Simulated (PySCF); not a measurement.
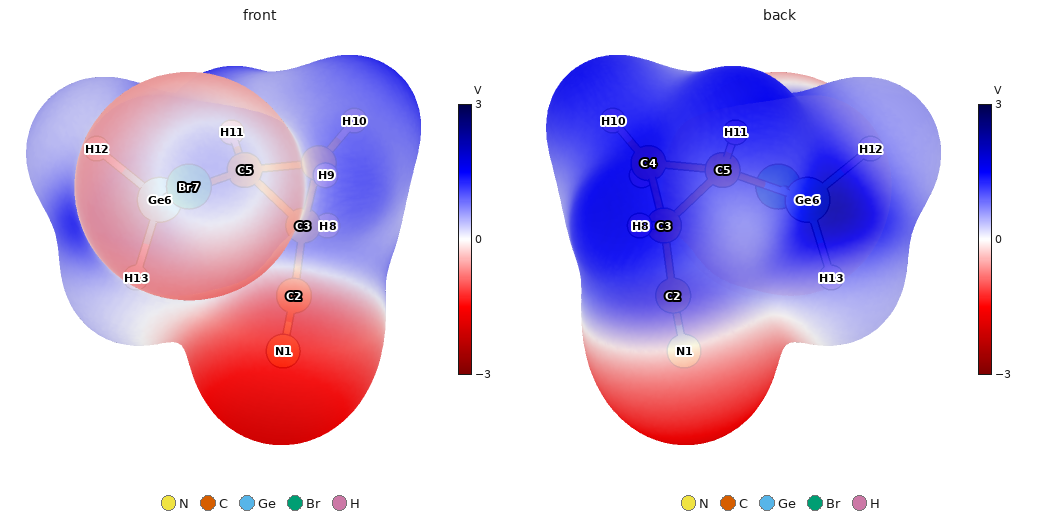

*C4H6BrGeN. The electrostatic potential painted on the density surface at 0.002 e/bohr³, seen from the front and from behind; the colour scale runs from red (negative) to blue (positive).*

Geometry: GFN2-xTB.

All numbers below come from PySCF, wB97X-D/def2-SVPD, SCF density, gas phase.

```csv
atom,x (Å),y (Å),z (Å)
N,-0.0772,2.3873,-1.3515
C,-0.6278,1.4613,-0.9626
C,-1.2331,0.2747,-0.4727
C,-1.0836,-0.0367,0.9882
C,-0.2836,-0.8142,-0.0074
Ge,1.6666,-0.5442,-0.1912
Br,2.4180,0.5499,1.6510
H,-2.1487,-0.0067,-0.9804
H,-0.5751,0.6923,1.6073
H,-1.9118,-0.5249,1.4816
H,-0.6118,-1.8292,-0.2016
H,2.3757,-1.8817,-0.1953
H,2.0880,0.2726,-1.3830
```

Describe the electrostatic potential map.

The most negative region (about −1.8 V) lies over N1, the most positive (about +2.0 V) over Ge6. Br7 shows a σ-hole: about +0.3 V at the tip opposite its bond, against about −0.4 V on its flanks. N1 is a likely acceptor of a hydrogen bond.

Cost: the TDDFT wB97X-D/def2-SVPD run behind this (13 atoms in its input) took 85 s of wall time on one thread of Arm Neoverse V2, with a peak memory of 0.98 GiB. The host was shared with other jobs.
